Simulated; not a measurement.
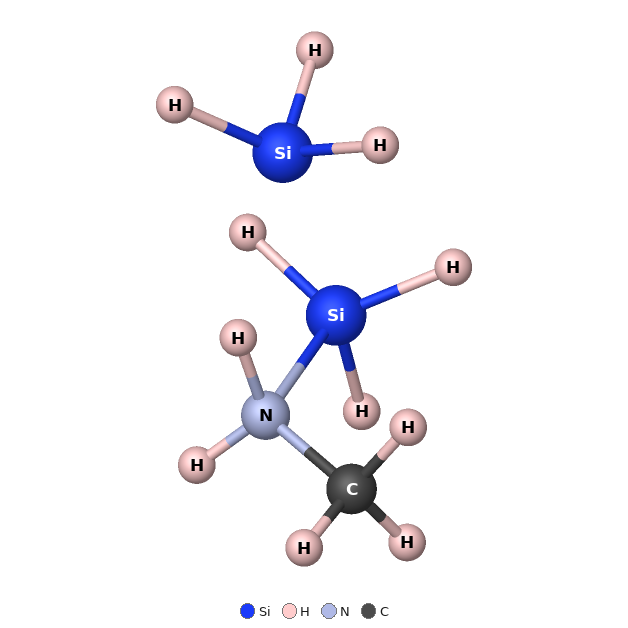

Sticks follow a distance rule. Harmonic vibrations computed with RKS PBE0-D4/def2-TZVP at a stationary point of the same level.

**How many imaginary frequencies does it have?**

A first-order saddle point: one imaginary frequency, 321i cm⁻¹.

**List the wavenumbers.**

39 modes: 321i, 70, 86, 194, 208, 236, 243, 287, 339, 453, 559, 656, 762, 846, 864, 914, 943, 945, 983, 1037, 1075, 1081, 1162, 1329, 1442, 1475, 1494, 1506, 2100, 2106, 2113, 2140, 2204, 2274, 2307, 3062, 3145, 3162, 3476 cm⁻¹.

A run of the PBE0-D4/def2-TZVP vibrational analysis behind this (15 atoms in its input) needed 2.1 min of wall time on 8 threads of Arm Neoverse V1. The host was shared, so the time is rough. The program was a development build.
